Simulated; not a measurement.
## Sb on Ru(0001), hcp start, 2x2 cell: photoemission fingerprints

Aim: how the adsorbate changes the work function, the valence spectrum and the core levels in Sb on Ru(0001), hcp start, 2x2 cell. Spin–orbit coupling is left out of the bands throughout.

Main program and level: unnamed code; DFT, PBE, plane-wave PAW, scalar-relativistic; PAW set soft_1.

**1. Set-up**

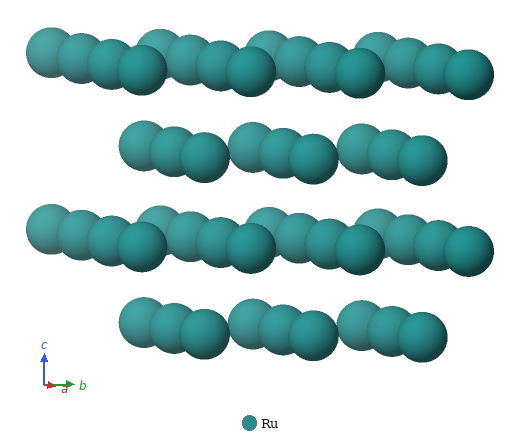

Start, viewed from the side, with the c axis up; ruthenium teal. 3×3×1 cells are drawn. Some periodic images of atoms are drawn too.

The cell holds 4 atoms: 4 Ru. Cell: a = 2.720 Å, b = 2.720 Å, c = 21.420 Å, α = 90.0°, β = 90.0°, γ = 60.0°. It derives from Ru. Vacuum lies along c.

**2. The clean face**

The clean face is the reference for what the added atoms change.

input.yaml

```yaml
crystal:
  lattice:
    - [2.72, 0.0, 0.0]
    - [1.36, 2.3555890983, 0.0]
    - [0.0, 0.0, 21.42]
  atoms:
    - { symbol: Ru, position: [0.0, 0.0, 0.649859944] }
    - { symbol: Ru, position: [0.666666667, 0.666666667, 0.549953315] }
    - { symbol: Ru, position: [0.0, 0.0, 0.450046685] }
    - { symbol: Ru, position: [0.666666667, 0.666666667, 0.350140056] }
kpoints:
  mp_grid: { grid: [18, 18, 1] }
scf:
  occupations: { method: fermi_dirac, width: 0.05 }
  n_extra_bands: 12
hamiltonian:
  xc: pbe
  pseudopotentials: { kind: paw, paw: { folder: soft_1 } }
output:
  forces: true
  write_potential: true
  volumetric_format: []
  dos:
    projected: true
    de: 0.05
    e_range: [-30, 12]
    method: { smearing: { sigma: 0.1, scheme: gaussian } }
efield:
  axis: 3
  dipole_correction: true
relax:
  f_tol: 0.03
  max_steps: 50
  constraints: [{ sites: [2, 3] }]
```

Run with:

```sh
$ dft run input.yaml --threads 8 --pin off --max-ram 40960MiB --backend cuda --events-out ev --progress --plain --runs-dir out
```

Numbers of over 12 decimals in the logs are rounded to 6 here.

The program printed:

```text
The last accepted step is kept in <dir> (removed where the run ends without a failure and the disk answers)
scf.n_extra_bands = 12 over 32 filled bands (N_el = 64.0): the run solves 44 bands
Engine: dft, aarch64-unknown-linux-gnu
Pseudopotentials: kind: paw
Pseudopotential: Ru, paw, valence charge 16, recommended cutoff 420 eV (normal), soft_1/Ru.paw
Functional definition: PBE
  parameter kappa = 0.804
  parameter beta = 0.066725
  exchange = pbe_x(kappa = kappa, mu = beta*pi^2/3)
  correlation = pbe_c(beta = beta)
[...]
Crystal: 4 atoms, lattice volume = 137.242 Å³
Basis set: ecut = 420 eV, 2705 PW (Γ), exchange–correlation on 40×40×288 points (8 copies of the dense FFT grid, shifted against one another)
Bands: 44, of which v1, the nominal top of the filled ones, is band 32 counted from 1 (31 counted from 0)
Symmetry: 6 space group operations
k-points: 37 of 324 (time reversal used)
Non-local potential: Ru, projectors of the file, l = 0: 3, l = 1: 2, l = 2: 2, l = 3: 1
PAW form: soft (Blöchl's): semilocal exchange-correlation on the pseudo side does not see the compensation charge
PAW one-centre angular grid: Ru, 590 points (default); XC on 64 Gauss nodes
Initial density: superposition of atomic densities (neutral atoms: chi_scale 0, normalization atom)
Initial wavefunctions: pseudopotential atomic-orbital guess
[...]
Functional: x = pbe(κ = 0.804, μ = 0.219515), c = pbe(β = 0.066725)
SCF iter   1: F=—  HF=-23515.371196 eV  |F-HF|=—  |Δ(HF+E_count)|=         —  Δρ=7.35e-2  dr2=1.04e1  ethr=3.10e-3  p=0.000 e·Å  D=4.21e-14 V/Å  ΔV_dip=-0.00 eV  dr2_dipole=2.78e-6  V_vac-E_F(+/−)=5.84/5.84 eV  ⟨swp⟩=8.6  Hψ=7915  notcnv=0  defer=17
efield: sawtooth ramp at fractional position 0.9500 (placed from the atoms, in the widest stretch of the axis that holds none; the zero of the levels goes with the place), width 0.1000; the density the first Hamiltonian is built on has a dipole p = 0.000 e·Å; the dipole correction subtracts the counter field D = 4.21e-14 V/Å, which shifts the + side's vacuum level by -0.00 eV against the − side's; the planar-averaged density in the ramp window peaks in size at 1.3e-6 e/Å³
preconditioner: auto → LDOS  [metal: Δε(μ)=0.047 eV  Ē_g=7.470 eV  σ=0.050 eV  W_gap=0.23  n_scr=16 (ndim 8)  ℏωp=17.9 eV  f_vac=0.529  D(μ)=4.37/eV (n_scr^D=16)  β→1.0]
SCF iter   2: F=—  HF=-23515.336833 eV  |F-HF|=—  |Δ(HF+E_count)|=   3.44e-2  Δρ=7.25e-2  dr2=9.11e0  ethr=3.10e-3  p=-0.000 e·Å  D=-6.36e-4 V/Å  ΔV_dip=0.01 eV  dr2_dipole=5.81e-4  V_vac-E_F(+/−)=5.17/5.16 eV  ⟨swp⟩=3.7  Hψ=4509  notcnv=0  defer=86
[...]
SCF iter   8: F=-23512.794062 eV  HF=-23512.794061 eV  |F-HF|=7.68e-7  |Δ(HF+E_count)|=   2.87e-6  Δρ=2.57e-5  dr2=8.58e-7  ethr=1.82e-8  p=0.000 e·Å  D=2.63e-5 V/Å  ΔV_dip=-0.00 eV  dr2_dipole=1.16e-7  V_vac-E_F(+/−)=5.09/5.09 eV  ⟨swp⟩=18.6  Hψ=15296  notcnv=0
SCF 1 converged in 8 iterations: F = -23512.794062 eV  dr2 = 8.58e-7
  Residual-converged pass: ⟨swp⟩=1.0  Hψ=1778  notcnv=0  max |occ|·‖R‖ = 7.0e-9 eV (tolerance 1.0e-8 eV)  dr2=8.58e-7  dr2_onsite=1.29e-8  max |Δocc| = 1.1e-10
  greatest PAW one-centre occupation: 1.000 electrons in one spin orbital (limit 2), on the Ru atom at site 1 (counted from 0), in its partial waves of l = 0
relax step   1: F+E_penalty+E_count = -23512.79406193 eV  Δ(F+E_penalty+E_count) = +0.000e0 eV  max|allowed force component| = 5.829e-1 eV/Å  Δτ_max = 0.0000 Å  (8 SCF iters, dr2 threshold 2.25e-5 eV, accepted)
[...]
iter 1 solved again at ethr=9.38e-4 eV; its pass at ethr=3.10e-3 eV (dr2=6.01e-1 eV) is discarded
SCF iter   1: F=—  HF=-23512.822472 eV  |F-HF|=—  |Δ(HF+E_count)|=         —  Δρ=8.33e-3  dr2=5.53e-1  ethr=9.38e-4  p=0.000 e·Å  D=2.69e-5 V/Å  ΔV_dip=-0.00 eV  dr2_dipole=2.01e-1  V_vac-E_F(+/−)=5.07/5.07 eV  ⟨swp⟩=1.2  Hψ=6085  notcnv=0  defer=73
efield: sawtooth ramp at fractional position 0.9500 (handed on by an earlier solve), width 0.1000; the density the first Hamiltonian is built on has a dipole p = 0.000 e·Å; the dipole correction subtracts the counter field D = 2.69e-5 V/Å, which shifts the + side's vacuum level by -0.00 eV against the − side's; the planar-averaged density in the ramp window peaks in size at 4.5e-6 e/Å³
[...]
SCF 2 converged in 6 iterations: F = -23512.805536 eV  dr2 = 3.05e-6
relax step   2: F+E_penalty+E_count = -23512.80553616 eV  Δ(F+E_penalty+E_count) = -1.147e-2 eV  max|allowed force component| = 4.065e-1 eV/Å  Δτ_max = 0.1092 Å  (6 SCF iters, dr2 threshold 2.12e-5 eV, accepted)
[...]
SCF 3 converged in 6 iterations: F = -23512.813717 eV  dr2 = 7.03e-7
[...]
relax step   3: F+E_penalty+E_count = -23512.81371706 eV  Δ(F+E_penalty+E_count) = -8.181e-3 eV  max|allowed force component| = 1.713e-2 eV/Å  Δτ_max = 0.0471 Å  (6 SCF iters, dr2 threshold 1.03e-5 eV, accepted)
[...]
SCF 4 converged in 3 iterations: F = -23512.813718 eV  dr2 = 3.45e-8
relax step   4: F+E_penalty+E_count = -23512.81371750 eV  Δ(F+E_penalty+E_count) = -4.470e-7 eV  max|allowed force component| = 1.718e-2 eV/Å  Δτ_max = 0.0000 Å  (3 SCF iters, accepted)
[...]
SCF converged after 3 iterations
Free energy (F): -23512.813718 eV
Harris-Foulkes:  -23512.813717 eV  (|F-HF|=1.66e-8)
Internal energy: -23512.773454 eV  (E = F + TS)
E sigma→0 (E₀):  -23512.793586 eV
Entropy (-TS):   -0.040263 eV (-10.066 meV/atom)
Fermi energy:    6.247656 eV
Dipole field:    D = 0.001994 V/Å  (p = 0.001512 e·Å, saw-weighted, corrected)
Work function:   Φ+ = 5.0344 eV   Φ− = 5.0771 eV
Levels:          The Fermi level and band energies are counted from a zero that moves with the ramp; work functions are not
--- Per-component energies (eV) ---
  E_band       = -1305.934358
  E_kinetic    = 1833.279069
  E_local      = -82389.469907  (includes V_loc(G=0)·N_el)
  E_nonlocal   = 1653.751184
  E_hartree    = 39797.943420
  E_xc         = -675.912256
  E_vxc        = -854.293431  (∫ρ·V_xc dr)
  E_paw        = -14006.654764  (= ΣΔE_a)
  E_vpaw       = -1145.094898  (= ΣTr[D̂ρ^β])
  E_aug_tail   = 0.002556  (compensation charges beyond the density's cutoff)
  E_efield     = 0.000002  (sawtooth field / dipole correction)
  E_vefield    = 0.001834  (∫n·V_field dr)
  E_ewald      = 30274.287244
  E_smearing   = -0.040263  (= −TS)
  E_closure    = 0.000000  (closes the sum)
  Σ components = -23512.813718   (vs F -23512.813718, Δ=0.00e0)
--- Forces (eV/Å), atoms counted from 1 ---
  atom   1  Ru     0.00000000    -0.00000000     0.01717628
  atom   2  Ru     0.00000000    -0.00000000    -0.01543955
  atom   3  Ru    -0.00000000     0.00000000    -0.55625945
  atom   4  Ru     0.00000000     0.00000000     0.55448969
  max |Σ_I F_I| component: 3.30e-5 eV/Å
--- Band table (eV; the first three rows and the last of 37) ---
  k-point 0: bands = [... 28 lower, 4.2937, 4.2937, 4.5422, 5.3909, 5.3909, 6.3877, 6.3887, 6.3887, ... 8 higher]
  k-point 1: bands = [... 28 lower, 4.2365, 4.3656, 4.5877, 5.3313, 5.3639, 6.1034, 6.3623, 6.3623, ... 8 higher]
  k-point 2: bands = [... 28 lower, 4.4101, 4.5712, 4.5756, 5.1051, 5.3380, 5.6600, 6.0077, 6.2995, ... 8 higher]
  k-point 36: bands = [... 28 lower, 4.2201, 5.0945, 5.6514, 6.8611, 6.8991, 6.9873, 7.3507, 7.3938, ... 8 higher]
--- Relaxed structure (4 steps of the walk, 4 accepted, 0 SCFs on fresh bases) ---
  F+E_penalty+E_count = -23512.81371750 eV   max|allowed force component| = 1.718e-2 eV/Å
  atoms:
    - { symbol: Ru, position: [-1.6902599022604288e-18, 0, 0.646960] }
    - { symbol: Ru, position: [0.666667, 0.666667, 0.550174] }
    - { symbol: Ru, position: [0.0, 0.0, 0.450047] }
    - { symbol: Ru, position: [0.666667, 0.666667, 0.350140056] }
```

Wall time 4.8 s (1 × NVIDIA GB200 with 8 threads of Arm Neoverse V2, shared host); peak memory 1.3 GiB.

Relaxation path:

```
step  energy less that of the first step (eV)  largest force component (eV/Å)
   1                                   0.0000                          0.5829
   2                                  -0.0115                          0.4065
   3                                  -0.0197                          0.0171
   4                                  -0.0197                          0.0172
```

The run keeps the 6 symmetry operations that it works with, so distortions that break them were not tested.

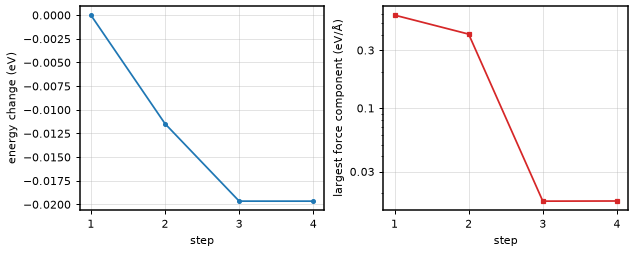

Energy and largest force along the relaxation.

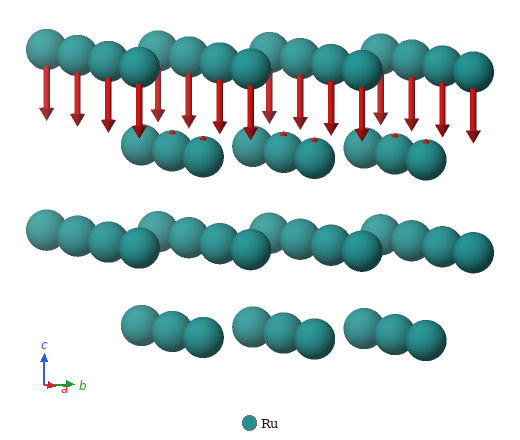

Displacements in the relaxation, exaggerated; the longest in the cell stands for 0.06 Å. 3×3×1 cells are drawn. Some periodic images of atoms are drawn too.

The atoms that moved most (Å):

```
atom     dx     dy      dz  length
 Ru1  0.000  0.000  -0.062   0.062
```

Final coordinates:

```cif
data_structure
_symmetry_space_group_name_H-M 'P 1'
_symmetry_Int_Tables_number 1
_cell_length_a 2.7200
_cell_length_b 2.7200
_cell_length_c 21.4200
_cell_angle_alpha 90.000
_cell_angle_beta 90.000
_cell_angle_gamma 60.000
_cell_volume 137.24
loop_
_atom_site_label
_atom_site_type_symbol
_atom_site_fract_x
_atom_site_fract_y
_atom_site_fract_z
_atom_site_occupancy
Ru1 Ru 0.00000 0.00000 0.64696 1
Ru2 Ru 0.66667 0.66667 0.55017 1
Ru3 Ru 0.00000 0.00000 0.45005 1
Ru4 Ru 0.66667 0.66667 0.35014 1
```

Numbers from this step:

| Property | Result |
| --- | --- |
| free energy | -23512.8137 eV |
| energy at zero smearing | -23512.7936 eV |
| smearing term TS | 0.04026 eV |
| Fermi energy | 6.248 eV |
| symmetry operations | 6 |
| zero of energy | Fermi level |
| share of occupied states in no projected shell | 0.0131 of the occupied states in the window |
| DOS at the Fermi level | 4.880 states/eV/cell |
| work function, upper face | 5.035 eV |
| work function, lower face | 5.077 eV |

The planar mean, electrostatic potential oscillates, so the rows of the table below give means over windows of 1 Å about each position, cut where the curve ends. Its maxima inside the range that stand out by 2 % of the span (Å: eV): 8.6: -1.85, 10.7: -1.90, 12.8: -2.53. Its minima: 7.4: -26.9, 9.7: -27.4, 11.8: -27.4, 13.8: -27.1.

From the Fermi level. Planar mean, electrostatic potential against z; means over each step:

```
z (Å)  planar mean, electrostatic potential (eV)
    0                                       5.06
    1                                       5.07
    2                                       5.08
    3                                       5.08
    4                                       5.06
    5                                       4.93
    6                                       3.19
    7                                      -14.6
    8                                      -15.0
    9                                      -11.8
   10                                      -18.6
   11                                      -8.84
   12                                      -21.5
   13                                      -7.94
   14                                      -21.8
   15                                     7.2e-4
   16                                       4.66
   17                                       5.00
   18                                       5.03
   19                                       5.03
   20                                       5.04
   21                                       5.05
```

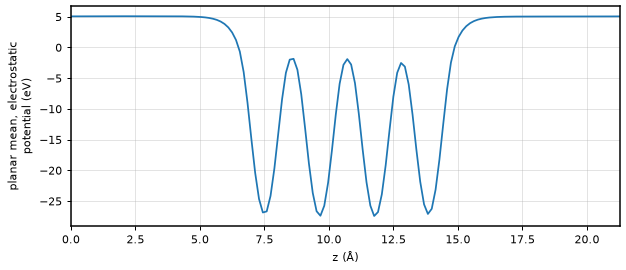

Planar mean, electrostatic potential against z.

Recipe: projected DOS times atomic cross section and asymmetry factor (unpolarised light, 45° from the beam), occupied states only, Fermi edge at 300 K, a Lorentzian width of 0.05 eV growing by 0.05 eV per eV of binding energy, and a resolution of 0.6 eV. Each atom is damped by exp[−depth/(λ cos θ)], θ = 30° from the normal, λ from the universal curve. Curves are cut 10 eV under the photon energy, above any shell that the free atom's threshold puts out of reach, or at the lower edge of the window: 9.2 eV at 21.2 eV, 9.2 eV at 40.8 eV, 9.2 eV at 1486.7 eV and 9.2 eV at 8047.8 eV. Matrix elements of the solid and inelastic losses aren't modelled, nor non-dipole terms, which matter above 3 keV.

Share of each shell in the spectrum's area (%), by photon energy:

```
shell  21.2 eV  40.8 eV  1486.7 eV  8047.8 eV
Ru 5s      0.0      0.1        1.7       14.5
Ru 4d     99.9     99.9       98.2       84.9
```

Cross sections used, in Mb an electron:

```
shell  21.2 eV  40.8 eV  1486.7 eV  8047.8 eV
Ru 5s    0.017    0.025     2.4e-4     8.8e-6
Ru 4d      3.8      2.8     0.0013     4.3e-6
```

At the Fermi level the DOS is 4.88 states/eV a cell, and on the broadened curves Ru 4d holds 92 % of the total there.

(Part 1 of 4 ends here.)

[Logs are printed without paths, hosts, clocks, repeated set-up lines and the standing remarks that a program may print on its own settings, such as how far it seeks lower states.]

[Hosts, paths, dates, database ids (printed as entryN), source tags and the programs' standing remarks are cut or masked in the printed files.]

[Maps of the electrostatic potential energy from the program leave out the sawtooth potential of an applied field or a dipole correction, so their vacuum need not be flat; work functions include it.]
